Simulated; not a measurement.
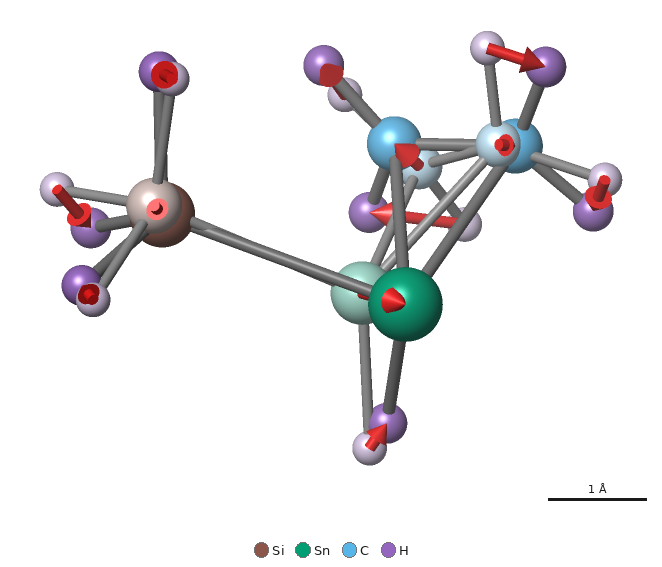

This is a relaxation of C₂H₈SiSn (coarse preliminary run). The starting structure is drawn faded, the final one solid; red arrows show the displacements, at their true length. The two geometries are superimposed by the best rigid fit.

The picture is a ball-and-stick view, seen at a tilt.

The start comes from a force field.

Level of theory: RKS PBE-D4/def2-SVP.

Input
```yaml
crystal:
  periodic: [false, false, false]
  atoms:
    - {symbol: Si, position_ang: [-1.305300, 1.633600, -0.674400]}
    - {symbol: Sn, position_ang: [-0.533100, -0.064700, 0.927700]}
    - {symbol: C, position_ang: [1.534100, -0.594600, 0.685200]}
    - {symbol: C, position_ang: [0.822100, -1.397200, -0.210800]}
    - {symbol: H, position_ang: [-1.850800, 1.010400, -1.918900]}
    - {symbol: H, position_ang: [-2.439100, 2.467100, -0.065100]}
    - {symbol: H, position_ang: [-0.219000, 2.581000, -1.034300]}
    - {symbol: H, position_ang: [-1.659900, -1.110300, 1.671800]}
    - {symbol: H, position_ang: [2.188200, 0.189700, 0.230900]}
    - {symbol: H, position_ang: [1.997600, -1.159800, 1.577000]}
    - {symbol: H, position_ang: [0.850300, -1.142500, -1.258400]}
    - {symbol: H, position_ang: [0.691700, -2.467900, 0.103400]}
basis:
  gaussian: {orbitals: def2-SVP}
hamiltonian: {xc: pbe, dispersion: d4}
relax: {f_tol: 0.03, max_steps: 200}
```

Command:
```bash
dft run in.yaml --threads 4 --pin off --events-out ev --progress --plain --max-ram 10444MiB
```

### What did the optimiser do to the structure, and how much energy did it gain?

H12 moves most after the best rigid fit: 1.04 Å. By element the largest moves are H 1.04 Å, Sn 0.86 Å, C 0.46 Å, Si 0.28 Å. Among the contacts that change: Sn2–C4 2.215 → 2.691 Å, Sn2–C3 2.148 → 2.486 Å, Si1–Sn2 2.459 → 2.663 Å, Sn2–H8 1.708 → 1.789 Å. Bond angles that change, for instance: Si1–Sn2–C4 105.8° → 72.7°, C3–Sn2–H8 122.2° → 93.1°, Si1–Sn2–H8 120.0° → 95.4°. The energy falls by 0.945 eV in 14 accepted moves (15 points after the start). Largest force component: 3 eV/Å at the start, 0.021 eV/Å at the end. The line search rejected the trial step at point 12 of the run, counted from 0. Cost: 21 s on 4 threads of Arm Neoverse V1 (shared host).
